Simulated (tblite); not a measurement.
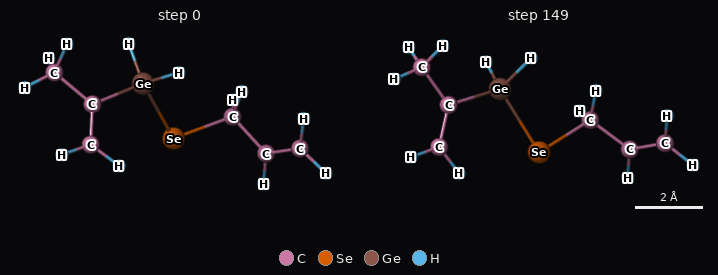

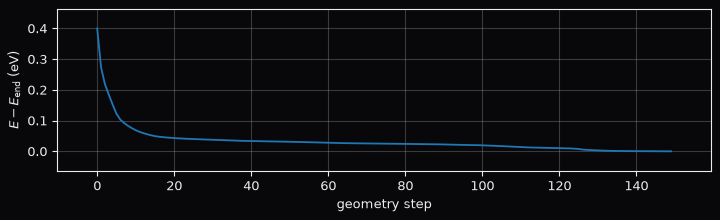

First and last geometry of a relaxation of C$_{6}$H$_{12}$GeSe, with the history of the run. The picture is a ball-and-stick view, seen at a tilt.

Theory: GFN2-xTB geometry optimisation, gas phase (tblite 0.8.0). 

What do the curves and the structures tell?

Answer. It converged. The atom that moves furthest after the best rigid fit is an H atom (0.90 Å). Largest moves by element: H 0.90 Å, Se 0.72 Å, C 0.50 Å, Ge 0.26 Å. Among the contacts that change: C–Se 1.958 → 2.006 Å, C–Ge 1.927 → 1.970 Å, C–H 1.131 → 1.090 Å, Ge–H 1.560 → 1.524 Å. Among the angles between lasting bonds that change: H–Ge–H 113.7° → 103.3°, C–Se–Ge 105.6° → 96.2°, Se–C–H 113.5° → 106.0°. Among other motions, groups turn about C–Ge by about 45°. Over 149 geometry steps the energy falls by 0.400 eV.

The GFN2-xTB geometry optimisation behind this (20 atoms in its input) needed 1.2 s on one thread of Arm Neoverse V2, with a peak memory of 0.18 GiB. The host was shared, so the time is rough.
